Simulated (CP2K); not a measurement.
# PM6 run of NBrO (nitrosyl bromide)

Aim: the energy change on altering one bond length of NBrO (nitrosyl bromide) at PM6, from 2 runs. 

The results are computed with CP2K 2026.2.

5 further runs of the same task are left out: 4 that didn't finish, 1 set aside as unsound or not needed.

## 1. The system as given

NBrO has 3 atoms, charge 0, and is taken as a singlet. As SMILES, `O=NBr`. Geometry: relaxed at PBE0-D4/def2-TZVP.

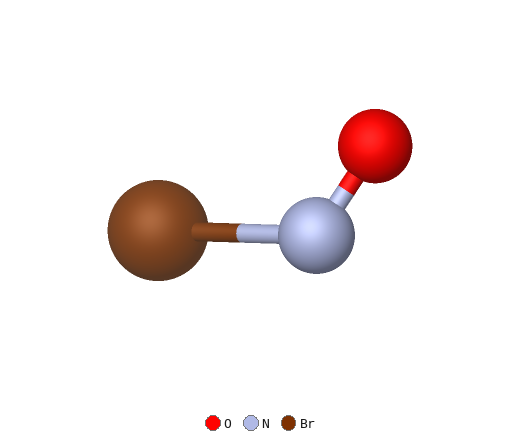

The structure, seen from a chosen angle (oxygen red, nitrogen light blue, bromine brown).

## 2. A single-point energy at PM6

mol.inp reads:

```
&GLOBAL
  PROJECT_NAME mol
  RUN_TYPE ENERGY
  PRINT_LEVEL MEDIUM
&END GLOBAL
&FORCE_EVAL
  METHOD QUICKSTEP
  &DFT
    &QS
      METHOD PM6
      EPS_DEFAULT 1.0E-10
      &SE
        &COULOMB
          CUTOFF [angstrom] 50
          RC_RANGE [angstrom] 0
        &END COULOMB
        &EXCHANGE
          CUTOFF [angstrom] 50
          RC_RANGE [angstrom] 0
        &END EXCHANGE
      &END SE
    &END QS
    &POISSON
      PERIODIC NONE
      POISSON_SOLVER ANALYTIC
    &END POISSON
    &SCF
      SCF_GUESS ATOMIC
      EPS_SCF 1.0E-07
      MAX_SCF 80
      ADDED_MOS 8
      &DIAGONALIZATION
        ALGORITHM STANDARD
      &END DIAGONALIZATION
      &MIXING
        METHOD DIRECT_P_MIXING
        ALPHA 0.4
      &END MIXING
    &END SCF
    &PRINT
      &MOMENTS
        PERIODIC F
        REFERENCE COM
        MAX_MOMENT 1
      &END MOMENTS
      &MO ON
        ENERGIES T
        OCCUPATION_NUMBERS T
        NDIGITS 6
        &EACH
          QS_SCF 0
        &END EACH
        ADD_LAST NUMERIC
      &END MO
      &HIRSHFELD OFF
      &END HIRSHFELD
    &END PRINT
  &END DFT
  &SUBSYS
    &CELL
      ABC 17.8 17.9 16.8
      PERIODIC NONE
    &END CELL
    &COORD
      O      9.819310     7.984960     8.802060
      N      8.832590     7.995280     8.260600
      Br     7.980690     9.915040     7.997940
    &END COORD
  &END SUBSYS
&END FORCE_EVAL
```

The run is started by

```console
$ OMP_NUM_THREADS=1 cp2k.psmp -i mol.inp -o mol.out
```

Log:

```text
CP2K| version string:                                       CP2K version 2026.2
[...]
 GLOBAL| Method name                                                        CP2K
[...]
 GLOBAL| Run type                                                         ENERGY
[...]
                             - Atoms:                                          3
[...]
                             - Spherical basis functions:                     17
[...]
 Number of electrons:                                                         18
[...]
     1 P_Mix/Diag. 0.40E+00    0.0     0.68368564       -23.0991034441 -2.31E+01
[...]
    21 DIIS/Diag.  0.33E-07    0.0     0.00000005       -25.6364117831 -3.20E-14
  *** SCF run converged in    21 steps ***
  Core-core repulsion energy [eV]:                            661.01025275166865
  Core Hamiltonian energy [eV]:                             -1108.09690809504173
  Two-electron integral energy [eV]:                         -501.03117278472615
  Electronic energy [eV]:                                   -1358.61249448740455
  Total energy [eV]:                                         -697.60224173573602
  Atomic reference energy [eV]:                               697.68199142606954
  Heat of formation [kcal/mol]:                                 1.83907169422280
[...]
 SE_DIPOLE| Moment [Debye]         -1.91126366       2.07255110      -0.82879344
 SE_DIPOLE| Derivative [a.u.]       0.00000000       0.00000000       0.00000000
 ENERGY| Total FORCE_EVAL ( QS ) energy [hartree]            -25.636411783138922
[...]
```

It took 0.2 s on 1 thread of Arm Neoverse V2, shared host.

## 3. The distorted shape

job.inp reads:

```
&FORCE_EVAL
    METHOD QUICKSTEP
    &DFT
        CHARGE 0
        MULTIPLICITY 1
        &QS
            METHOD PM6
            EPS_DEFAULT 1.0E-10
            &SE
                &COULOMB
                    CUTOFF [angstrom] 50
                    RC_RANGE [angstrom] 0
                &END COULOMB
                &EXCHANGE
                    CUTOFF [angstrom] 50
                    RC_RANGE [angstrom] 0
                &END EXCHANGE
            &END SE
        &END QS
        &POISSON
            PERIODIC NONE
            POISSON_SOLVER ANALYTIC
        &END POISSON
        &SCF
            SCF_GUESS ATOMIC
            EPS_SCF 1.0E-07
            MAX_SCF 80
            ADDED_MOS 8
            &DIAGONALIZATION
                ALGORITHM STANDARD
            &END DIAGONALIZATION
            &MIXING
                METHOD DIRECT_P_MIXING
                ALPHA 0.4
            &END MIXING
        &END SCF
        &PRINT
            &MOMENTS
                PERIODIC F
                REFERENCE COM
                MAX_MOMENT 1
            &END MOMENTS
            &MO ON
                ENERGIES T
                OCCUPATION_NUMBERS T
                NDIGITS 6
                &EACH
                    QS_SCF 0
                &END EACH
                ADD_LAST NUMERIC
            &END MO
            &HIRSHFELD OFF
            &END HIRSHFELD
        &END PRINT
    &END DFT
    &SUBSYS
        &CELL
            ABC [angstrom] 18.3 18.9 16.9
            PERIODIC NONE
        &END CELL
        &COORD
            O     10.282290     8.005008     8.917726
            N      9.295570     8.015328     8.376266
            Br     8.017710    10.894992     7.982273
        &END COORD
    &END SUBSYS
&END FORCE_EVAL

&GLOBAL
    PROJECT_NAME job
    RUN_TYPE ENERGY
    PRINT_LEVEL MEDIUM
&END GLOBAL
```

The run is started by

```console
$ OMP_NUM_THREADS=1 cp2k.psmp job.inp > job.out
```

Log:

```text
CP2K| version string:                                       CP2K version 2026.2
[...]
 GLOBAL| Method name                                                        CP2K
[...]
 GLOBAL| Run type                                                         ENERGY
[...]
                             - Atoms:                                          3
[...]
                             - Spherical basis functions:                     17
[...]
 Number of electrons:                                                         18
[...]
     1 P_Mix/Diag. 0.40E+00    0.0     0.81916424       -23.1436611005 -2.31E+01
[...]
    28 DIIS/Diag.  0.46E-07    0.0     0.00000004       -25.5071818260 -2.13E-14
  *** SCF run converged in    28 steps ***
  Core-core repulsion energy [eV]:                            567.82642102401041
  Core Hamiltonian energy [eV]:                             -1100.80275225299579
  Two-electron integral energy [eV]:                         -322.21876907547960
  Electronic energy [eV]:                                   -1261.91213679073576
  Total energy [eV]:                                         -694.08571576672523
  Atomic reference energy [eV]:                               697.68199142606954
  Heat of formation [kcal/mol]:                                82.93209342969696
[...]
 SE_DIPOLE| Moment [Debye]         -4.94058534       7.21092877      -1.94375575
 SE_DIPOLE| Derivative [a.u.]       0.00000000       0.00000000       0.00000000
 ENERGY| Total FORCE_EVAL ( QS ) energy [hartree]            -25.507181826017003
[...]
```

It took 0.22 s on 1 thread of Arm Neoverse V2, shared host.

## 4. What came out

At PM6:

| quantity | value |
| --- | --- |
| first shape: total energy | -25.63641 Eh |
| first shape: dipole moment | 2.94 D |
| first shape: HOMO energy | -10.32 eV |
| first shape: LUMO energy | -2.26 eV |
| first shape: HOMO–LUMO gap | 8.06 eV |
| first shape: heat of formation | 1.8 kcal/mol |
| distorted shape: total energy | -25.50718 Eh |
| distorted shape: dipole moment | 8.95 D |
| distorted shape: HOMO energy | -8.99 eV |
| distorted shape: LUMO energy | -4.09 eV |
| distorted shape: HOMO–LUMO gap | 4.90 eV |
| distorted shape: heat of formation | 82.9 kcal/mol |
| energy change with the N2–Br3 bond stretched from 2.117 to 3.175 Å | 3.517 eV |

In words: One bond (distorted shape) is far stretched, which a spin-restricted single reference describes badly. With the N2–Br3 bond stretched from 2.117 to 3.175 Å the energy rises by 3.52 eV (339 kJ/mol). The first shape isn't relaxed at this level, so the change isn't measured from a minimum. A restricted reference can't describe the breaking bond well at this length.
